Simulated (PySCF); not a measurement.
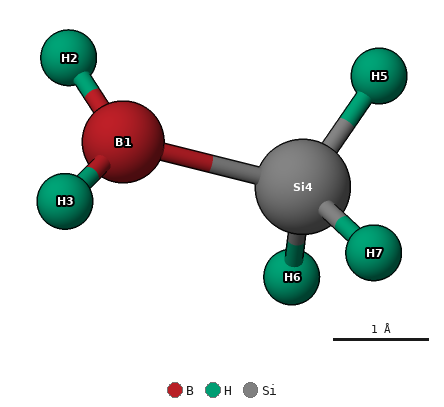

Figure 1. The structure as given in the input (ball-and-stick view, seen at a tilt; atoms are numbered from 1 in the order of the input).

## Frequency calculation of BSiH$_{5}$

- system: BSiH$_{5}$
- method: RKS PBE0-D4/def2-TZVP, density fitting (PySCF 2.14.0)

The geometry comes from this level: PBE0-D4/def2-TZVP.

**Input file**
```python
import json, numpy as np
from pyscf import gto, scf, dft, mp, cc
EV, BOHR = 27.211386245988, 0.529177210903
mol = gto.M(atom="""
B -0.356598 -0.332213 -0.862434
H 0.623491 -0.562010 -1.507946
H -1.310825 0.096563 -1.441413
Si -0.418629 -0.749152 1.100997
H 0.902837 -0.620597 1.774591
H -0.829476 -2.185510 1.182142
H -1.419246 0.051444 1.858185
""", basis="def2-tzvp", charge=0, spin=0, max_memory=7225, verbose=0)
def mean_field(mol, dm=None):
    mf = dft.RKS(mol, xc="pbe0").density_fit()
    mf.conv_tol = 1e-9; mf.grids.level = 4
    mf.kernel(dm0=dm)
    if not mf.converged: mf = mf.newton().run(mf.mo_coeff, mf.mo_occ)
    assert mf.converged
    return mf
def d4(mol):
    from pyscf.dispersion.dftd4 import DFTD4Dispersion
    real = gto.M(atom=[(mol.atom_pure_symbol(i), mol.atom_coord(i)) for i in range(7)], unit='B', charge=mol.charge, spin=None, basis='def2-svp', verbose=0)
    r = DFTD4Dispersion(real, xc="pbe0", atm=True).get_dispersion(grad=True); return r["energy"], r["gradient"]
def energy_and_gradient(mol, dm=None):
    mf = mean_field(mol, dm); e, g = d4(mol)
    return mf, (mf.e_tot + e) * EV, (mf.nuc_grad_method().kernel()[:7] + g) * EV / BOHR
out = {}
from pyscf.hessian import thermo
mf = mean_field(mol); n = mol.natm; h = mf.Hessian().kernel(); x0 = mol.atom_coords()
for i in range(n):
    for a in range(3):
        g = []
        for s in (1, -1):
            x = x0.copy(); x[i, a] += s * 0.005; g.append(d4(mol.set_geom_(x, unit='B', inplace=False))[1])
        h[i, :, a, :] += (g[0] - g[1]) / 0.01
for i in range(n): h[i, i] -= h[i].sum(0)  # translational sum rule: the analytic Hessian lacks the grid's response
w = thermo.harmonic_analysis(mol, h, imaginary_freq=False)['freq_wavenumber']; r = w[w > 0] * 1.239842e-4; T = [298.15, 498.15, 698.15, 898.15]
print("Vibrations: " + " ".join(f"{a:.2f}" for a in w) + f" cm⁻¹, zero-point energy {r.sum() / 2:.6f} eV")
A = [r.sum() / 2 + 8.617333e-5 * t * np.log(1 - np.exp(-r / 8.617333e-5 / t)).sum() for t in T]
out.update(energy=(mf.e_tot + d4(mol)[0]) * EV, converged=True, hessian=(h.transpose(0, 2, 1, 3).reshape(3 * n, -1) * EV / BOHR**2).round(5).tolist(), temperatures=T, free_energy=A)
out['s2'] = mf.spin_square()[0]; out['nelec'] = mol.nelec
print(f"Total energy {out['energy']:.6f} eV, <S^2> {out['s2']:.4f}")
json.dump(out, open("out.json", "w"), default=float)
```

Run on 4 threads of Arm Neoverse N1, 23 GiB of memory available, shared host.

Launched with:
```bash
OMP_NUM_THREADS=4 python run.py
```

**What the program printed**
```
Vibrations: 89.98 391.47 438.01 640.24 746.78 878.40 915.68 921.27 963.30 1171.87 2177.52 2213.98 2218.58 2586.75 2673.17 cm⁻¹, zero-point energy 1.179524 eV
Total energy -8629.912595 eV, <S^2> 0.0000
```

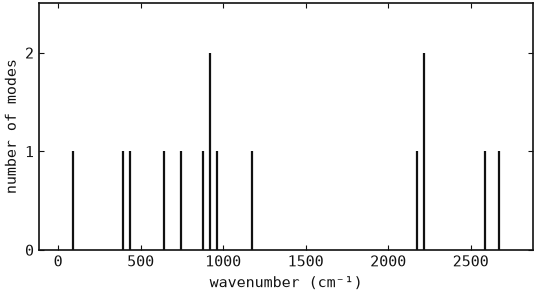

Figure 2. Harmonic vibrational wavenumbers from the force constants; neighbouring modes closer than 12 cm⁻¹ are counted in one stick. 15 modes from 90 to 2673 cm⁻¹, none imaginary.

**Summary**

- outcome: converged
- total energy: −8629.9126 eV
- wall time: 73 s (CPU time 4.3 min)
- peak memory: 1.3 GiB
